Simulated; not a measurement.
# ZnO (wurtzite type): from bands to localised orbitals, part 2 of 4

Where do the localised orbitals of ZnO (wurtzite type) sit, how far are they spread, and how do the settings change that? Plan: PBE, anion s p, 6×6×4; PBE, anion s p, 6×6×2; PBE, anion s p, 12×12×4; PBE, anion p, 6×6×4; PBE, metal d and anion p, 6×6×4; PBE, metal d, 6×6×4; r2SCAN, anion s p, 6×6×4; r2SCAN, metal d and anion p, 6×6×4; r2SCAN, metal d, 6×6×4; HSE06, anion s p, 6×6×4; HSE06, anion p, 6×6×4 (level, trial orbitals, Wannier mesh).

Plane waves, PAW. The steps go on from the part before.

## (5) PBE, anion p, 6×6×4

input.yaml reads:

```yaml
crystal:
  lattice:
    - [3.2353408641, 1.0e-10, 0.0]
    - [-1.6176704321, 2.8018873782, 0.0]
    - [0.0, 0.0, 5.2109518316]
  atoms:
    - { symbol: Zn, position: [0.3333333333, 0.6666666667, -0.0023477534] }
    - { symbol: Zn, position: [0.6666666667, 0.3333333333, 0.4976522466] }
    - { symbol: O, position: [0.3333333333, 0.6666666667, 0.3773477534] }
    - { symbol: O, position: [0.6666666667, 0.3333333333, 0.8773477534] }
kpoints:
  mp_grid: { grid: [9, 9, 4] }
  band_path:
    path:
      - [[0.0, 0.0, 0.0], [0.5, 3.269960524431e-17, 0.0], [0.3333333333333, 0.3333333333333, 0.0], [0.0, 0.0, 0.0], [0.0, 0.0, 0.5], [0.5, 3.269960524431e-17, 0.5], [0.3333333333333, 0.3333333333333, 0.5], [0.0, 0.0, 0.5]]
      - [[0.5, 3.269960524431e-17, 0.5], [0.5, 3.269960524431e-17, 0.0]]
      - [[0.3333333333333, 0.3333333333333, 0.5], [0.3333333333333, 0.3333333333333, 0.0]]
    npoints: 10
hamiltonian:
  xc: pbe
scf:
  occupations: { method: fixed }
  n_extra_bands: 6
output:
  forces: false
  stress: false
  eigenvalues: true
  wannier:
    kmesh: [6, 6, 4]
    projections: [{ species: O, l: p, shell: 2 }]
    minimise: true
    write_hr: true
    conv_tol: 1.0e-08
    max_iter: 3000
```

The run is started by

```sh
$ dft run input.yaml --threads 4 --pin off --max-ram 3686MiB --backend cpu --events-out ev --progress --plain --runs-dir out
```

The log of the run:

```text
Warning: RAYON_NUM_THREADS=4 ignored (pool sized by the plan → 4); use --threads N
scf.n_extra_bands = 6 over 18 filled bands (N_el = 36.0): the run solves 24 bands
Engine: dft, aarch64-unknown-linux-gnu
Pseudopotentials: kind: paw
Pseudopotential: Zn, paw, valence charge 12, recommended cutoff 420 eV (normal), Zn.paw
Pseudopotential: O, paw, valence charge 6, recommended cutoff 420 eV (normal), O.paw
Functional definition: PBE
  parameter kappa = 0.804
  parameter beta = 0.06672455060314922
  exchange = pbe_x(kappa = kappa, mu = beta*pi^2/3)
  correlation = pbe_c(beta = beta)
Crystal: 4 atoms, lattice volume = 47.238 Å³
Basis set: ecut = 420 eV, 941 PW (Γ)
Bands: 24, of which v1, the nominal top of the filled ones, is band 18 counted from 1 (17 counted from 0)
Symmetry: 12 space group operations
Space group: P63mc (ITA 186), of the structure as read, at distance tolerance 3.6e-5 Å
k-points: 36 of 324 (time reversal used)
Non-local potential: Zn, projectors of the file, l = 0: 2, l = 1: 2, l = 2: 3, l = 3: 1
Non-local potential: O, projectors of the file, l = 0: 2, l = 1: 2, l = 2: 1
PAW form: soft (Blöchl's): semilocal exchange-correlation on the pseudo side does not see the compensation charge
PAW one-centre angular grid: Zn, 590 points (default); XC on 64 Gauss nodes
PAW one-centre angular grid: O, 110 points (default); XC on 64 Gauss nodes
Initial density: superposition of atomic densities (neutral atoms: chi_scale 0, normalization atom), corrected by the library's trained network
Initial wavefunctions: pseudopotential atomic-orbital guess
Functional: x = pbe(κ = 0.804, μ = 0.2195149727645171), c = pbe(β = 0.06672455060314922)
SCF iter   1: F=—  HF=-7773.654124 eV  |F-HF|=—  |Δ(HF+E_count)|=         —  Δρ=6.84e-4  dr2=6.92e-5  ethr=1.77e-3  ⟨swp⟩=5.3  Hψ=3434  notcnv=0  defer=139
preconditioner: auto → Resta (q_TF=auto, 2.608 Å⁻¹)  ε∞=6.3  [insulator: Δε(μ)=0.810 eV  Ē_g=14.121 eV  n_scr=22 (ndim 8)  ℏωp=32.4 eV  f_vac=0.033  ε∞_Penn≈6.3]
SCF iter   2: F=—  HF=-7773.654971 eV  |F-HF|=—  |Δ(HF+E_count)|=   8.48e-4  Δρ=3.96e-4  dr2=2.37e-5  ethr=1.92e-7  ⟨swp⟩=2.9  Hψ=2134  notcnv=0  defer=142
SCF iter   3: F=—  HF=-7773.655059 eV  |F-HF|=—  |Δ(HF+E_count)|=   8.75e-5  Δρ=2.20e-4  dr2=1.02e-5  ethr=6.58e-8  ⟨swp⟩=2.0  Hψ=1387  notcnv=0  defer=142
SCF iter   4: F=—  HF=-7773.655098 eV  |F-HF|=—  |Δ(HF+E_count)|=   3.89e-5  Δρ=7.14e-5  dr2=1.75e-6  ethr=2.85e-8  ⟨swp⟩=2.0  Hψ=1482  notcnv=0  defer=143
SCF iter   5: F=—  HF=-7773.655098 eV  |F-HF|=—  |Δ(HF+E_count)|=   2.54e-7  Δρ=1.97e-5  dr2=1.57e-7  ethr=4.86e-9  ⟨swp⟩=2.3  Hψ=1396  notcnv=0  defer=142
SCF iter   6: F=-7773.655098 eV  HF=-7773.655098 eV  |F-HF|=6.43e-8  |Δ(HF+E_count)|=   2.24e-7  Δρ=1.09e-5  dr2=3.07e-8  ethr=2.78e-10  ⟨swp⟩=8.0  Hψ=3719  notcnv=0
SCF 1 converged in 6 iterations: F = -7773.655098 eV  dr2 = 3.07e-8
NSCF: frozen V_eff on 93 k-points
NSCF: frozen V_eff on 24 k-points
the Wannier pass solved 24 of the 144 points of its mesh, and has the states at the others by symmetry: states obtained by the crystal's operations at points that were solved too leave a residual of 2.25e-13 eV (read by the count's bands and the next), within 6.67e-6 eV
SCF converged after 6 iterations
Free energy (F): -7773.655098 eV
Harris-Foulkes:  -7773.655098 eV  (|F-HF|=6.43e-8)
Internal energy: -7773.655098 eV  (E = F + TS)
E sigma→0 (E₀):  -7773.655098 eV
Fermi energy:    7.343598 eV
--- Per-component energies (eV) ---
  E_band       = 68.844223
  E_kinetic    = 612.399339
  E_local      = -3991.610628  (includes V_loc(G=0)·N_el)
  E_nonlocal   = 1335.455332
  E_hartree    = 1641.060834
  E_xc         = -420.214358
  E_vxc        = -290.212973  (∫ρ·V_xc dr)
  E_paw        = -3980.485526  (= ΣΔE_a)
  E_vpaw       = -879.316671  (= ΣTr[D̂ρ^β])
  E_aug_tail   = 0.004192  (compensation charges beyond the density's cutoff)
  E_ewald      = -2970.264283
  E_smearing   = -0.000000  (= −TS)
  E_closure    = 0.000000  (closes the sum)
  Σ components = -7773.655098   (vs F -7773.655098, Δ=0.00e0)
--- Band table (eV; the first three rows and the last of 36) ---
  k-point 0: bands = ["-10.7977", "-10.0614", "1.5981", "1.5981", "1.6516", "1.6607", "1.7920", "1.7920", "2.7999", "2.7999", "3.0131", "3.0131", "3.2926", "6.5435", "6.5435", "7.2510", "7.3436", "7.3436", "8.1515", "12.6094", "15.5777", "20.3008", "20.3008", "21.4064"]
  k-point 1: bands = ["-10.6951", "-10.1747", "1.4664", "1.5439", "1.6142", "1.6142", "1.7501", "1.7501", "2.8418", "2.8418", "2.9938", "2.9938", "3.9178", "6.3046", "6.6629", "6.6629", "7.2288", "7.2288", "9.2850", "12.0872", "16.0562", "19.6789", "20.3227", "20.3227"]
  k-point 2: bands = ["-10.4402", "-10.4402", "1.3894", "1.3894", "1.6695", "1.6695", "1.6695", "1.6695", "2.9286", "2.9286", "2.9286", "2.9286", "5.0920", "5.0920", "6.9478", "6.9478", "6.9478", "6.9478", "10.8211", "10.8211", "17.4544", "17.4544", "20.5821", "20.5821"]
  k-point 35: bands = ["-9.9206", "-9.9206", "1.5767", "1.5767", "1.8093", "1.8093", "2.3707", "2.3707", "2.8059", "2.8059", "3.3360", "3.3360", "3.6163", "3.6163", "4.6308", "4.6308", "6.0845", "6.0845", "15.3760", "15.3760", "15.3848", "15.3848", "16.2325", "16.2325"]
Wannier search: line search 1 of at most 3000: gauge-dependent spread (as the search counts it) 0.2733079 Å², largest recent change 7.3e-2 Å² and fall left 1.1e-4 Å² against conv_tol 1.0e-8 Å², 0 stops escaped
```

Run time: 5.6 s. Hardware: 4 threads of Arm Neoverse N1, shared host; peak memory 0.37 GiB.

wannier.win names the bands that the functions span: combinations of 3-18 (counted from 1; 18 are filled). Combinations are drawn from entangled bands, so such a model needn't follow any one band.

The head of wannier.spreads.toml:

```toml
omega_i_ang2 = 11.753096408266487
omega_d_ang2 = 0.016383749258765935
omega_od_ang2 = 0.2541195344692353
omega_total_ang2 = 12.023599691994487
least_projectability = 0.7425406743340561
b_vectors_match_mmn = true
n_iter = 26
converged = true
rejected_fitted_steps = 0
```

The functions (centres in Å, on-site energies from the top of the filled bands):

| n | x | y | z | spread (Å²) | on-site (eV) | nearest atoms | distance (Å) |
| --- | --- | --- | --- | --- | --- | --- | --- |
| 1 | -0.029 | 1.851 | 1.840 | 2.126 | -2.530 | O3 | 0.13 |
| 2 | 0.080 | 1.767 | 2.046 | 1.943 | -2.502 | O3 | 0.15 |
| 3 | -0.048 | 1.988 | 2.046 | 1.943 | -2.502 | O3 | 0.15 |
| 4 | 1.647 | 0.951 | 4.445 | 2.126 | -2.530 | O4 | 0.13 |
| 5 | 1.538 | 1.035 | 4.651 | 1.943 | -2.502 | O4 | 0.15 |
| 6 | 1.665 | 0.814 | 4.651 | 1.943 | -2.502 | O4 | 0.15 |

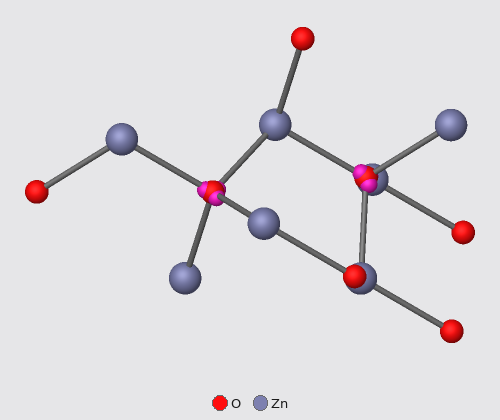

The centres of one cell as small magenta balls, with the atoms within 3.1 Å of them; no cell is drawn.

The largest hoppings ⟨m, 0|H|n, R⟩, one of each Hermitian pair (signs follow the phases of the functions):

```csv
m,n,R,distance (Å),t (eV)
6,6,1 1 0,3.24,0.645
3,3,1 1 0,3.24,0.645
2,2,1 0 0,3.24,0.645
5,5,1 0 0,3.24,0.645
5,1,0 0 1,2.98,-0.541
2,4,0 0 0,2.98,0.541
3,4,0 1 0,2.98,0.541
1,6,0 1 -1,2.98,-0.541
```

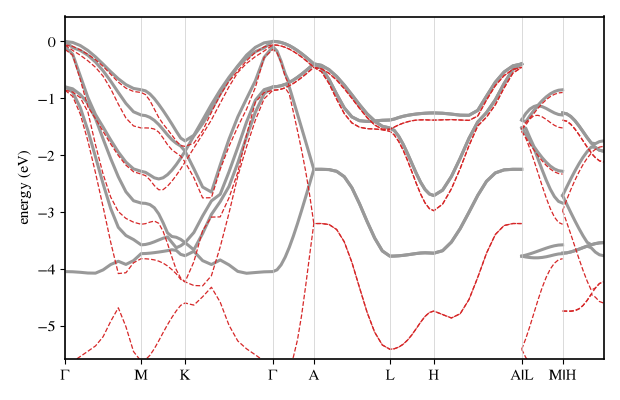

Computed bands near the gap (grey) and the bands interpolated from the model (red, dashed), from the top of the filled bands. Only the window of the computed bands is shown.

Along the path each interpolated band stays within 1.02, 1.02, 0.37, 0.27, 0.26, 0.18 eV of the nearest computed level, from the lowest band up.

Misses of an eV or more mean that the model does not follow those bands.

## (6) PBE, metal d and anion p, 6×6×4

Edit input.yaml of step 5 so:

```diff
@@ -29,3 +29,3 @@
     kmesh: [6, 6, 4]
-    projections: [{ species: O, l: p, shell: 2 }]
+    projections: [{ species: Zn, l: d, shell: 3 }, { species: O, l: p, shell: 2 }]
     minimise: true
```

The run is started by

```sh
$ dft run input.yaml --threads 4 --pin off --max-ram 3686MiB --backend cpu --events-out ev --progress --plain --runs-dir out
```

The log of the run:

```text
Warning: RAYON_NUM_THREADS=4 ignored (pool sized by the plan → 4); use --threads N
scf.n_extra_bands = 6 over 18 filled bands (N_el = 36.0): the run solves 24 bands
[... 9 set-up lines as earlier in the session ...]
Crystal: 4 atoms, lattice volume = 47.238 Å³
Basis set: ecut = 420 eV, 941 PW (Γ)
Bands: 24, of which v1, the nominal top of the filled ones, is band 18 counted from 1 (17 counted from 0)
[... 2 set-up lines as earlier in the session ...]
k-points: 36 of 324 (time reversal used)
[... 8 set-up lines as earlier in the session ...]
SCF iter   1: F=—  HF=-7773.654124 eV  |F-HF|=—  |Δ(HF+E_count)|=         —  Δρ=6.84e-4  dr2=6.92e-5  ethr=1.77e-3  ⟨swp⟩=5.3  Hψ=3434  notcnv=0  defer=139
preconditioner: auto → Resta (q_TF=auto, 2.608 Å⁻¹)  ε∞=6.3  [insulator: Δε(μ)=0.810 eV  Ē_g=14.121 eV  n_scr=22 (ndim 8)  ℏωp=32.4 eV  f_vac=0.033  ε∞_Penn≈6.3]
SCF iter   2: F=—  HF=-7773.654971 eV  |F-HF|=—  |Δ(HF+E_count)|=   8.48e-4  Δρ=3.96e-4  dr2=2.37e-5  ethr=1.92e-7  ⟨swp⟩=2.9  Hψ=2134  notcnv=0  defer=142
SCF iter   3: F=—  HF=-7773.655059 eV  |F-HF|=—  |Δ(HF+E_count)|=   8.75e-5  Δρ=2.20e-4  dr2=1.02e-5  ethr=6.58e-8  ⟨swp⟩=2.0  Hψ=1387  notcnv=0  defer=142
SCF iter   4: F=—  HF=-7773.655098 eV  |F-HF|=—  |Δ(HF+E_count)|=   3.89e-5  Δρ=7.14e-5  dr2=1.75e-6  ethr=2.85e-8  ⟨swp⟩=2.0  Hψ=1482  notcnv=0  defer=143
SCF iter   5: F=—  HF=-7773.655098 eV  |F-HF|=—  |Δ(HF+E_count)|=   2.54e-7  Δρ=1.97e-5  dr2=1.57e-7  ethr=4.86e-9  ⟨swp⟩=2.3  Hψ=1396  notcnv=0  defer=142
SCF iter   6: F=-7773.655098 eV  HF=-7773.655098 eV  |F-HF|=6.43e-8  |Δ(HF+E_count)|=   2.24e-7  Δρ=1.09e-5  dr2=3.07e-8  ethr=2.78e-10  ⟨swp⟩=8.0  Hψ=3719  notcnv=0
SCF 1 converged in 6 iterations: F = -7773.655098 eV  dr2 = 3.07e-8
NSCF: frozen V_eff on 93 k-points
NSCF: frozen V_eff on 24 k-points
the Wannier pass solved 24 of the 144 points of its mesh, and has the states at the others by symmetry: states obtained by the crystal's operations at points that were solved too leave a residual of 2.25e-13 eV (read by the count's bands and the next), within 6.67e-6 eV
SCF converged after 6 iterations
Free energy (F): -7773.655098 eV
Harris-Foulkes:  -7773.655098 eV  (|F-HF|=6.43e-8)
Internal energy: -7773.655098 eV  (E = F + TS)
E sigma→0 (E₀):  -7773.655098 eV
Fermi energy:    7.343598 eV
--- Per-component energies (eV) ---
  E_band       = 68.844223
  E_kinetic    = 612.399339
  E_local      = -3991.610628  (includes V_loc(G=0)·N_el)
  E_nonlocal   = 1335.455332
  E_hartree    = 1641.060834
  E_xc         = -420.214358
  E_vxc        = -290.212973  (∫ρ·V_xc dr)
  E_paw        = -3980.485526  (= ΣΔE_a)
  E_vpaw       = -879.316671  (= ΣTr[D̂ρ^β])
  E_aug_tail   = 0.004192  (compensation charges beyond the density's cutoff)
  E_ewald      = -2970.264283
  E_smearing   = -0.000000  (= −TS)
  E_closure    = 0.000000  (closes the sum)
  Σ components = -7773.655098   (vs F -7773.655098, Δ=0.00e0)
--- Band table (eV; the first three rows and the last of 36) ---
  k-point 0: bands = ["-10.7977", "-10.0614", "1.5981", "1.5981", "1.6516", "1.6607", "1.7920", "1.7920", "2.7999", "2.7999", "3.0131", "3.0131", "3.2926", "6.5435", "6.5435", "7.2510", "7.3436", "7.3436", "8.1515", "12.6094", "15.5777", "20.3008", "20.3008", "21.4064"]
  k-point 1: bands = ["-10.6951", "-10.1747", "1.4664", "1.5439", "1.6142", "1.6142", "1.7501", "1.7501", "2.8418", "2.8418", "2.9938", "2.9938", "3.9178", "6.3046", "6.6629", "6.6629", "7.2288", "7.2288", "9.2850", "12.0872", "16.0562", "19.6789", "20.3227", "20.3227"]
  k-point 2: bands = ["-10.4402", "-10.4402", "1.3894", "1.3894", "1.6695", "1.6695", "1.6695", "1.6695", "2.9286", "2.9286", "2.9286", "2.9286", "5.0920", "5.0920", "6.9478", "6.9478", "6.9478", "6.9478", "10.8211", "10.8211", "17.4544", "17.4544", "20.5821", "20.5821"]
  k-point 35: bands = ["-9.9206", "-9.9206", "1.5767", "1.5767", "1.8093", "1.8093", "2.3707", "2.3707", "2.8059", "2.8059", "3.3360", "3.3360", "3.6163", "3.6163", "4.6308", "4.6308", "6.0845", "6.0845", "15.3760", "15.3760", "15.3848", "15.3848", "16.2325", "16.2325"]
Wannier search: line search 1 of at most 3000: gauge-dependent spread (as the search counts it) 0.2903879 Å², largest recent change 5.5e-2 Å² and fall left 1.0e-5 Å² against conv_tol 1.0e-8 Å², 0 stops escaped
```

Run time: 6.9 s. Hardware: 4 threads of Arm Neoverse N1, shared host; peak memory 0.37 GiB.

wannier.win names the bands that the functions span: 3-18 (counted from 1; 18 are filled).

The head of wannier.spreads.toml:

```toml
omega_i_ang2 = 9.208712594099154
omega_d_ang2 = 0.002011329137782544
omega_od_ang2 = 0.28821955138229033
omega_total_ang2 = 9.498943474619226
least_projectability = 0.8150799935610377
b_vectors_match_mmn = true
n_iter = 36
converged = true
rejected_fitted_steps = 0
```

The functions (centres in Å, on-site energies from the top of the filled bands):

```csv
n,x,y,z,spread (Å²),on-site (eV),nearest atoms,distance (Å)
1,0.001,1.867,-0.035,0.351,-4.217,Zn1,0.02
2,-0.001,1.867,0.002,0.329,-4.359,Zn1,0.01
3,0.000,1.871,0.001,0.328,-4.367,Zn1,0.01
4,-0.005,1.850,-0.015,0.338,-4.284,Zn1,0.02
5,0.006,1.885,-0.015,0.337,-4.292,Zn1,0.02
6,1.618,0.935,2.570,0.351,-4.217,Zn2,0.02
7,1.617,0.935,2.608,0.330,-4.358,Zn2,0.01
8,1.618,0.931,2.607,0.328,-4.368,Zn2,0.01
9,1.614,0.952,2.591,0.339,-4.282,Zn2,0.02
10,1.622,0.917,2.590,0.337,-4.293,Zn2,0.02
11,-0.004,1.866,1.911,1.037,-3.281,O3,0.06
12,0.024,1.830,1.996,1.014,-3.320,O3,0.05
13,-0.020,1.908,1.996,1.014,-3.320,O3,0.05
14,1.614,0.936,4.517,1.037,-3.281,O4,0.06
15,1.643,0.971,4.601,1.014,-3.320,O4,0.05
16,1.597,0.895,4.601,1.014,-3.320,O4,0.05
```

The largest hoppings ⟨m, 0|H|n, R⟩, one of each Hermitian pair (signs follow the phases of the functions):

```
 m   n       R  distance (Å)  t (eV)
 6  14   0 0 0          1.95   1.149
 1  11   0 0 0          1.95   1.148
13   9   0 1 0          1.94   0.840
 4  16  0 1 -1          1.94  -0.834
15   5   1 0 1          1.93  -0.794
10  12   0 0 0          1.93   0.781
10  12   1 0 0          1.97   0.673
15   5   0 0 1          1.97  -0.669
13   8   0 1 0          1.92  -0.664
 3  16  0 1 -1          1.93  -0.662
16   4   0 0 1          1.96  -0.660
 9  13   1 0 0          1.96   0.654
15   2   1 0 1          1.93  -0.636
 7  12   0 0 0          1.93  -0.625
```

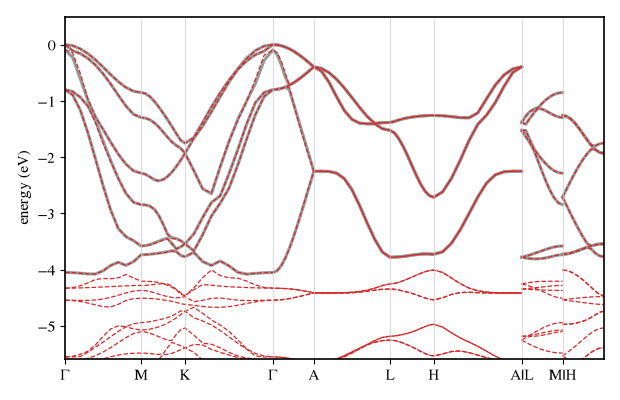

Computed bands near the gap (grey) and the bands interpolated from the model (red, dashed), from the top of the filled bands. Only the window of the computed bands is shown.

Along the path each interpolated band stays within 0.01, 0.00, 0.00, 0.00, 0.00, 0.01, 0.00, 0.00, 0.00, 0.00, 0.03, 0.05 and so on, 0.10 at most for the rest, eV of the nearest computed level, from the lowest band up.

[end of part 2 of 4]
